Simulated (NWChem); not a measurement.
## Run report: SiH$_{4}$, energy and gradient calculation

SiH$_{4}$, computed with wB97X/aug-cc-pVDZ, RKS (NWChem 7.3.0).

The geometry comes from this level: GFN2-xTB.

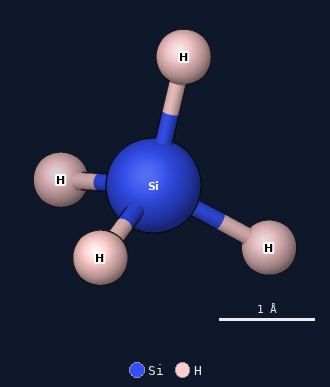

**Figure 1.** The structure as given in the input (ball-and-stick view, seen at a tilt). Bond lengths as drawn: H–Si 1.46 Å.

Input:
```python
from ase import Atoms
from ase.calculators.nwchem import NWChem

atoms = Atoms(['Si', 'H', 'H', 'H', 'H'], positions=[
    [0.000060, -0.000040, 0.000090],
    [0.011300, -0.019430, 1.460880],
    [1.373450, 0.011260, -0.497760],
    [-0.696580, 1.196700, -0.465720],
    [-0.688230, -1.188490, -0.497490],
])

calc = NWChem(
    label='a',
    theory='dft',
    memory='2200 mb',
    basis='aug-cc-pVDZ',
    basispar='spherical bse',
    dft={'xc': 'wb97x', 'mult': '1', 'grid': 'xfine', 'convergence': 'energy 1e-08', 'iterations': '100', 'mulliken': None, 'print': 'low'},
)
atoms.calc = calc

forces = atoms.get_forces()
print(f"energy = {atoms.get_potential_energy():.6f} eV")
print("forces (eV/A):")
for s, f in zip(atoms.symbols, forces):
    print(f"{s:2s} {f[0]:10.5f} {f[1]:10.5f} {f[2]:10.5f}")
```

File a.nwi:
```
title "a"

permanent_dir a

scratch_dir a

start a

geometry units angstrom nocenter noautosym noautoz
  Si 6.0000000000000002e-05 -4.0000000000000003e-05 9.0000000000000006e-05
  H  1.1299999999999999e-02 -1.9429999999999999e-02 1.4608800000000000e+00
  H  1.3734500000000001e+00 1.1259999999999999e-02 -4.9775999999999998e-01
  H  -6.9657999999999998e-01 1.1967000000000001e+00 -4.6572000000000002e-01
  H  -6.8823000000000001e-01 -1.1884900000000000e+00 -4.9748999999999999e-01
end

memory 2200 mb

basis spherical bse noprint
   * library aug-cc-pVDZ
end

dft
  xc wb97x
  mult 1
  grid xfine
  convergence energy 1e-08
  iterations 100
  mulliken
  print low
end

task dft gradient
```

Machine: 1 thread of Intel Xeon (Granite Rapids), 16 GiB of memory available, shared host.

Launch command:
```bash
export ASE_NWCHEM_COMMAND="nwchem PREFIX.nwi > PREFIX.nwo"
python run.py
```

Output:
```
energy = -7942.021412 eV
forces (eV/A):
Si   -0.00031    0.00401    0.00072
H     0.00555   -0.00874    0.65095
H     0.61398    0.00530   -0.22163
H    -0.31013    0.53335   -0.20718
H    -0.30910   -0.53392   -0.22291
```

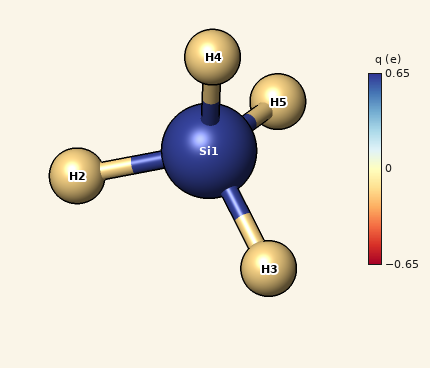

**Figure 2.** Löwdin charges, as the colour of each atom (ball-and-stick view, seen at a tilt; atoms are numbered from 1 in the order of the input). By element: Si +0.62 and H −0.15 e.

Summary:

| quantity | value |
| --- | --- |
| outcome | converged |
| total energy | −291.863906 hartree |
| largest force | 0.656 eV/Å |
| wall time | 25 s |
| peak memory | 0.13 GiB |
